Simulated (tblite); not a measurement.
## Geometry relaxation of C₅H₇FOSi (part 1 of 2)

- system: C₅H₇FOSi
- method: GFN2-xTB geometry optimisation, gas phase (tblite 0.8.0)

It belongs to a series of runs on one base structure; here: constitutional isomer.

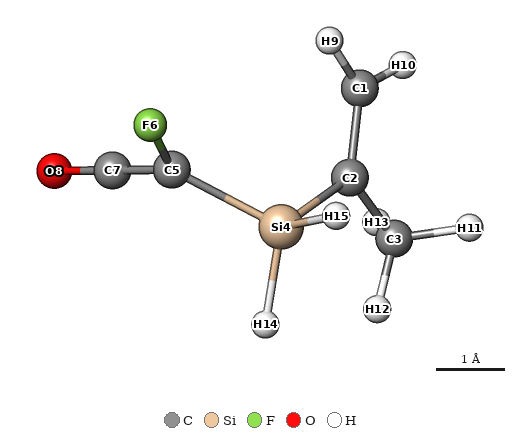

*The starting structure (ball-and-stick view, seen at a tilt; atoms are numbered from 1 in the order of the input).*

Input
```
{"job": {"kind": "relax", "xc": "GFN2-xTB", "basis": "xTB"}, "charge": 0, "multiplicity": 1}
C     -0.774300     1.341300     0.854700
C     -0.821700     0.213700     0.134800
C     -1.894100    -0.785200     0.452100
Si     0.413300    -0.158400    -1.185900
C      2.127500     0.172400    -0.622900
F      2.884700     1.117700    -1.241100
C      2.665000    -0.479700     0.355300
O      3.192400    -1.115000     1.313900
H     -0.031200     2.094400     0.694900
H     -1.565300     1.477700     1.628800
H     -2.867100    -0.263300     0.192200
H     -1.767100    -1.665700    -0.196700
H     -1.917100    -1.077500     1.518300
H      0.309700    -1.576500    -1.611600
H      0.041000     0.712200    -2.308600
```

The first line tells a small driver script what to run in tblite; the rest is the geometry in Å.

Hardware: 1 CPU thread, shared host.

Launched with:
```bash
OMP_NUM_THREADS=1 python <driver script> task.json out
```

The program's output
```
step      E/eV     max force
  0    -671.72970    7.524
  1    -671.33986   19.479
  2    -672.25298    3.477
  3    -672.31949    1.056
  4    -672.34439    0.969
  5    -672.35882    0.810
  6    -672.38187    0.355
  7    -672.38955    0.290
  8    -672.39938    0.352
  9    -672.40836    0.295
 10    -672.41561    0.229
 11    -672.42103    0.214
 12    -672.42662    0.266
 13    -672.43155    0.223
 14    -672.43464    0.170
 15    -672.43632    0.110
 16    -672.43747    0.082
 17    -672.43841    0.090
 18    -672.43920    0.080
 19    -672.43982    0.062
 20    -672.44030    0.060
 21    -672.44069    0.049
 22    -672.44103    0.052
 23    -672.44134    0.048
 24    -672.44164    0.045
 25    -672.44191    0.041
 26    -672.44214    0.043
 27    -672.44236    0.038
 28    -672.44257    0.040
 29    -672.44281    0.050
 30    -672.44310    0.047
 31    -672.44351    0.066
 32    -672.44402    0.073
 33    -672.44453    0.060
 34    -672.44492    0.059
 35    -672.44521    0.052
 36    -672.44551    0.054
 37    -672.44586    0.065
 38    -672.44620    0.057
 39    -672.44645    0.033
 40    -672.44664    0.031
 41    -672.44680    0.039
 42    -672.44698    0.041
 43    -672.44718    0.032
 44    -672.44738    0.040
 45    -672.44761    0.047
 46    -672.44790    0.058
 47    -672.44824    0.053
 48    -672.44854    0.040
 49    -672.44877    0.038
 50    -672.44899    0.055
 51    -672.44928    0.073
 52    -672.44973    0.076
 53    -672.45033    0.055
 54    -672.45102    0.067
 55    -672.45177    0.095
 56    -672.45268    0.132
 57    -672.45362    0.119
 58    -672.45435    0.076
 59    -672.45481    0.069
 60    -672.45535    0.102
 61    -672.45612    0.134
 62    -672.45912    0.192
 63    -672.46087    0.149
 64    -672.46291    0.109
 65    -672.46470    0.105
 66    -672.46470    0.311
 67    -672.46999    0.194
 68    -672.47359    0.184
 69    -672.47473    0.507
 70    -672.48152    0.138
 71    -672.48413    0.096
 72    -672.47595    0.629
 73    -672.48762    0.102
 74    -672.48958    0.105
 75    -672.48816    0.547
 76    -672.49710    0.098
 77    -672.49968    0.093
 78    -672.50369    0.164
 79    -672.50489    0.092
 80    -672.50619    0.081
 81    -672.50833    0.112
 82    -672.51190    0.110
 83    -672.51494    0.135
 84    -672.51689    0.124
 85    -672.51858    0.109
 86    -672.51963    0.075
 87    -672.52045    0.087
 88    -672.52119    0.077
 89    -672.52166    0.060
 90    -672.52199    0.059
 91    -672.52243    0.062
 92    -672.52348    0.065
 93    -672.52420    0.053
 94    -672.52469    0.061
 95    -672.52491    0.053
 96    -672.52503    0.035
 97    -672.52510    0.029
 98    -672.52515    0.021
 99    -672.52521    0.019
100    -672.52527    0.026
101    -672.52535    0.024
102    -672.52541    0.024
103    -672.52546    0.027
104    -672.52554    0.032
105    -672.52565    0.031
106    -672.52577    0.028
107    -672.52587    0.023
108    -672.52593    0.021
109    -672.52600    0.033
110    -672.52610    0.027
111    -672.52621    0.027
112    -672.52633    0.043
113    -672.52645    0.051
114    -672.52662    0.053
115    -672.52692    0.062
116    -672.52730    0.061
117    -672.52762    0.045
118    -672.52783    0.046
119    -672.52802    0.042
120    -672.52828    0.041
121    -672.52859    0.050
122    -672.52891    0.065
123    -672.52924    0.074
124    -672.52967    0.067
125    -672.53007    0.053
126    -672.53049    0.056
127    -672.53084    0.059
128    -672.53090    0.059
129    -672.53108    0.044
130    -672.53114    0.024
131    -672.53117    0.020
132    -672.53119    0.007
```

Trajectory as extended XYZ (Å, eV, eV/Å), 15 of the 133 frames kept, from step=0 to step=132
```
15
Properties=species:S:1:pos:R:3:forces:R:3 step=0 energy=-671.72970
C    -0.7743    1.3413    0.8547   -0.9770  -0.6270   0.3720
C    -0.8217    0.2137    0.1348   -0.1190   0.4590   1.4290
C    -1.8941   -0.7852    0.4521   -0.9850   0.2730  -0.5560
Si    0.4133   -0.1584   -1.1859   -1.2470  -0.6290  -1.4470
C     2.1275    0.1724   -0.6229    1.3900   0.2070   0.5300
F     2.8847    1.1177   -1.2411   -0.1570   0.1790  -0.2850
C     2.6650   -0.4797    0.3553    3.4650  -3.5600   5.6510
O     3.1924   -1.1150    1.3139   -3.2760   3.4750  -5.4420
H    -0.0312    2.0944    0.6949   -0.0080   0.2070   0.1240
H    -1.5653    1.4777    1.6288    0.9280   0.2500  -0.6180
H    -2.8671   -0.2633    0.1922    0.8210  -0.9160   0.3860
H    -1.7671   -1.6657   -0.1967   -0.3150   0.2740   0.4880
H    -1.9171   -1.0775    1.5183    0.0420   0.1710  -0.6660
H     0.3097   -1.5765   -1.6116    0.1040   0.2280   0.1040
H     0.0410    0.7122   -2.3086    0.3340   0.0090  -0.0670
15
Properties=species:S:1:pos:R:3:forces:R:3 step=9 energy=-672.40836
C    -0.7853    1.3339    0.8808    0.0290   0.2070   0.0860
C    -0.8126    0.2021    0.1875   -0.2180  -0.1320  -0.1490
C    -1.9238   -0.7884    0.4349   -0.0150  -0.0240   0.0750
Si    0.4016   -0.1724   -1.2182    0.0070   0.0180   0.1640
C     2.1848    0.1710   -0.5994   -0.0090   0.1490  -0.1800
F     2.8494    1.1468   -1.2935   -0.0620  -0.0050  -0.0350
C     2.7500   -0.4604    0.3790   -0.0400  -0.1610   0.1540
O     3.0951   -1.1230    1.2768   -0.1090   0.1050  -0.1620
H    -0.0443    2.1024    0.7255    0.0600  -0.1150  -0.0280
H    -1.5182    1.5641    1.6436    0.0290  -0.0910  -0.0510
H    -2.8936   -0.3426    0.2099    0.0700   0.0200  -0.0030
H    -1.8214   -1.6862   -0.1701    0.0560   0.0540   0.0240
H    -1.9331   -1.0784    1.4843   -0.0200  -0.0300   0.0000
H     0.3185   -1.5875   -1.6139    0.0250   0.0760   0.0250
H     0.1285    0.7264   -2.3492    0.1970  -0.0720   0.0800
15
Properties=species:S:1:pos:R:3:forces:R:3 step=19 energy=-672.43982
C    -0.7844    1.3320    0.8849    0.0280  -0.0410  -0.0060
C    -0.8400    0.1990    0.1904   -0.0230   0.0000  -0.0420
C    -1.9429   -0.7955    0.4464    0.0340   0.0060   0.0010
Si    0.4055   -0.1726   -1.1887   -0.0130   0.0110   0.0270
C     2.1889    0.2074   -0.6208   -0.0040   0.0190   0.0070
F     2.8290    1.1728   -1.3396    0.0120   0.0120   0.0000
C     2.7319   -0.4410    0.3565   -0.0210   0.0210  -0.0290
O     3.0205   -1.1313    1.2514   -0.0210  -0.0160   0.0230
H    -0.0110    2.0633    0.7168   -0.0170   0.0000   0.0250
H    -1.5061    1.5701    1.6537    0.0380  -0.0100  -0.0300
H    -2.9148   -0.3577    0.2165    0.0610  -0.0130  -0.0030
H    -1.8154   -1.6885   -0.1599   -0.0380   0.0100   0.0250
H    -1.9502   -1.0878    1.4956   -0.0130   0.0060  -0.0180
H     0.3295   -1.5822   -1.5871   -0.0040  -0.0150   0.0290
H     0.2550    0.7200   -2.3378   -0.0180   0.0110  -0.0100
15
Properties=species:S:1:pos:R:3:forces:R:3 step=28 energy=-672.44257
C    -0.7720    1.3223    0.8826    0.0050  -0.0370   0.0140
C    -0.8350    0.1928    0.1830   -0.0020   0.0210   0.0030
C    -1.9400   -0.7976    0.4449    0.0140   0.0200   0.0000
Si    0.4089   -0.1714   -1.1945   -0.0220   0.0000   0.0050
C     2.1856    0.2282   -0.6218    0.0090  -0.0100  -0.0030
F     2.8345    1.1851   -1.3420    0.0070   0.0210  -0.0020
C     2.7182   -0.4333    0.3519   -0.0110   0.0170  -0.0050
O     2.9844   -1.1313    1.2479   -0.0110  -0.0100   0.0210
H    -0.0003    2.0569    0.7210   -0.0120  -0.0250  -0.0040
H    -1.4907    1.5547    1.6544    0.0100   0.0070   0.0070
H    -2.9058   -0.3518    0.2093    0.0090  -0.0130   0.0010
H    -1.8262   -1.6990   -0.1515    0.0150   0.0310   0.0040
H    -1.9513   -1.0803    1.4963   -0.0130   0.0100  -0.0050
H     0.3309   -1.5890   -1.5602    0.0170  -0.0120  -0.0200
H     0.2545    0.7218   -2.3430   -0.0160  -0.0190  -0.0170
15
Properties=species:S:1:pos:R:3:forces:R:3 step=38 energy=-672.44620
C    -0.7395    1.3035    0.8993    0.0030  -0.0160  -0.0060
C    -0.8250    0.1883    0.1793    0.0220   0.0270   0.0130
C    -1.9372   -0.7928    0.4418    0.0180   0.0280  -0.0090
Si    0.4093   -0.1772   -1.2087   -0.0470  -0.0020  -0.0140
C     2.1814    0.2506   -0.6397   -0.0050   0.0020   0.0220
F     2.8355    1.2218   -1.3315   -0.0080   0.0200  -0.0260
C     2.6782   -0.4072    0.3547   -0.0270   0.0070  -0.0160
O     2.8935   -1.1202    1.2525    0.0300  -0.0160   0.0460
H     0.0342    2.0353    0.7359    0.0060  -0.0190   0.0040
H    -1.4442    1.5308    1.6855    0.0090  -0.0010  -0.0020
H    -2.8973   -0.3470    0.1846    0.0030  -0.0110  -0.0210
H    -1.8147   -1.7009   -0.1421   -0.0070   0.0070   0.0320
H    -1.9679   -1.0539    1.4985   -0.0020  -0.0180  -0.0240
H     0.3671   -1.6028   -1.5514   -0.0050  -0.0040  -0.0060
H     0.2223    0.6797   -2.3803    0.0070  -0.0040   0.0060
15
Properties=species:S:1:pos:R:3:forces:R:3 step=47 energy=-672.44824
C    -0.7094    1.2909    0.9140   -0.0060  -0.0190  -0.0240
C    -0.8168    0.1875    0.1789    0.0150   0.0010   0.0070
C    -1.9349   -0.7872    0.4352    0.0070   0.0020  -0.0070
Si    0.3995   -0.1839   -1.2223   -0.0500  -0.0030  -0.0160
C     2.1569    0.2664   -0.6339    0.0250  -0.0050  -0.0040
F     2.8085    1.2336   -1.3323    0.0260   0.0340  -0.0220
C     2.6510   -0.3897    0.3625    0.0010   0.0090  -0.0020
O     2.8619   -1.0973    1.2658    0.0250  -0.0080   0.0360
H     0.0743    2.0128    0.7529   -0.0090  -0.0170   0.0060
H    -1.4064    1.5193    1.7070    0.0230  -0.0110   0.0000
H    -2.8879   -0.3460    0.1463   -0.0080  -0.0130   0.0060
H    -1.8006   -1.7055   -0.1289   -0.0030  -0.0030  -0.0100
H    -1.9856   -1.0385    1.4930   -0.0300   0.0290   0.0000
H     0.3742   -1.6134   -1.5551   -0.0190   0.0170   0.0000
H     0.2110    0.6589   -2.4051    0.0030  -0.0140   0.0310
15
Properties=species:S:1:pos:R:3:forces:R:3 step=57 energy=-672.45362
C    -0.6273    1.2325    0.9490   -0.0160  -0.0350  -0.0020
C    -0.8072    0.1665    0.1746    0.0130   0.0090   0.0150
C    -1.9545   -0.7763    0.4120   -0.0050  -0.0020   0.0030
Si    0.3856   -0.2017   -1.2457   -0.1020  -0.0110  -0.0610
C     2.1291    0.2868   -0.6463    0.0130  -0.0160  -0.0070
F     2.7632    1.2689   -1.3406    0.0340   0.0180  -0.0520
C     2.6151   -0.3162    0.3873    0.0100  -0.0110  -0.0020
O     2.8339   -0.9872    1.3163    0.0160  -0.0070   0.0180
H     0.1854    1.9222    0.7881   -0.0250  -0.0110   0.0220
H    -1.2819    1.4581    1.7765   -0.0210   0.0110   0.0110
H    -2.8811   -0.3597    0.0179    0.0290   0.0300  -0.0310
H    -1.7833   -1.7308   -0.0780   -0.0120  -0.0140   0.0210
H    -2.0961   -0.9496    1.4767   -0.0120   0.0160   0.0110
H     0.3285   -1.6327   -1.5721    0.0640   0.0330   0.0080
H     0.1860    0.6269   -2.4376    0.0130  -0.0110   0.0470
15
Properties=species:S:1:pos:R:3:forces:R:3 step=66 energy=-672.46470
C    -0.5518    1.1295    1.0260    0.0070  -0.0910  -0.0600
C    -0.7986    0.1138    0.2010    0.0280   0.1120   0.0670
C    -2.0073   -0.7591    0.3869   -0.1300   0.0110   0.0440
Si    0.3616   -0.2131   -1.2613   -0.1150  -0.0630  -0.1060
C     2.1125    0.2750   -0.6984    0.0760   0.0440   0.1350
F     2.7314    1.2438   -1.4268    0.0510   0.0330  -0.1330
C     2.6074   -0.2180    0.3898    0.0350  -0.0410   0.0680
O     2.8753   -0.7916    1.3705   -0.0380   0.0050  -0.0870
H     0.2929    1.7810    0.8774    0.0220   0.0090   0.0350
H    -1.1667    1.3576    1.8826   -0.0700  -0.0450  -0.0190
H    -2.8281   -0.3576   -0.2232    0.1670  -0.1880   0.1540
H    -1.8108   -1.7854    0.0667   -0.0490   0.1980   0.0440
H    -2.3279   -0.7707    1.4362    0.0560   0.0350  -0.3040
H     0.3516   -1.6438   -1.6101   -0.0100   0.0940   0.0120
H     0.1540    0.6466   -2.4391   -0.0280  -0.1110   0.1510
```
